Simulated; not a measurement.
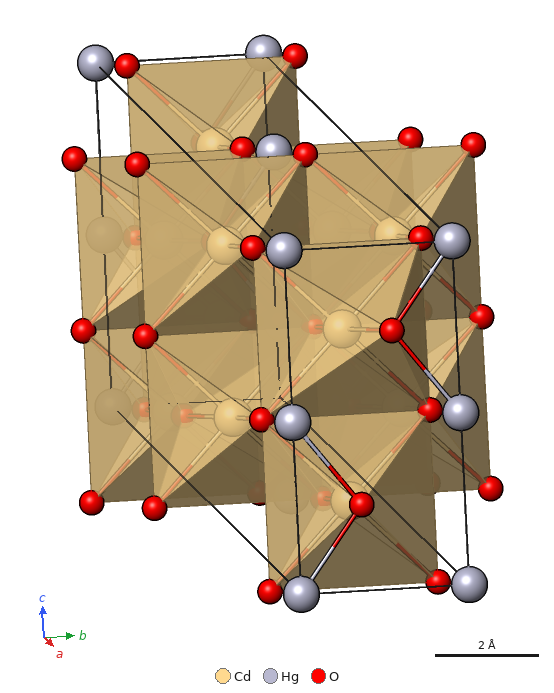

Polyhedral drawing of the structure, looking slightly off an axis. The conventional unit cell is outlined; an atom on or near a face, edge or corner is repeated at each equivalent position. A few atoms beyond the faces are included.

Cd₂HgO₃, space group C2/c (No. 15), a = 15.646 Å, b = 3.370 Å, c = 6.712 Å, α = 90.00°, β = 102.39°, γ = 90.00°. Its origin is a structure type filled with these elements by a generator (whether the compound takes this form wasn't checked). Earlier steps of the study, as a rule a relaxation of our own, may have changed the cell and positions, so they can lie some per cent off the listed ones. An electronic-structure calculation with the program was run on it.

This one geometry was computed with an electronic-structure code (DFT, plane waves, PAW) at three levels of theory: PBE, r2SCAN and PBEsol.

> Which level gives the highest pressure at this volume, and what does that say about its equilibrium volume?

Highest: PBE (0.0 GPa), which points to the largest equilibrium volume. Lowest, with the smallest volume: PBEsol (-6.1 GPa). Levels within 0.5 GPa of each other can't be told apart.

> How does the band gap change with the level of theory?

PBEsol: a gap of 0.26 eV, indirect; PBE: a gap of 0.29 eV, indirect; r2SCAN: a gap of 0.47 eV, indirect.

> Collect the results in a table.

| level | cutoff (eV) | k-mesh of the run's cell | gap (eV) | pressure (GPa) |
| --- | --- | --- | --- | --- |
| PBE | 420 | 12×12×6 | 0.29 | 0.0 |
| r2SCAN | 500 | 12×12×6 | 0.47 | -4.9 |
| PBEsol | 420 | 12×12×6 | 0.26 | -6.1 |

Gaps are taken on the k-mesh, the band path or extra points of each run.

Wall-clock times with 12 atoms in the input: PBE single point, 3 min; PBEsol single point, 3.6 min; r2SCAN single point, 5.4 min. They ran on 4 threads of Intel Xeon Platinum 8488C (Sapphire Rapids). Launch command: `dft run input.yaml --threads 4 --pin off --max-ram 8192MiB --backend cpu --events-out ev --progress --plain --runs-dir out`. The times give a sense of scale, and aren't a controlled comparison. The hosts were shared with other jobs. The program was a development build.
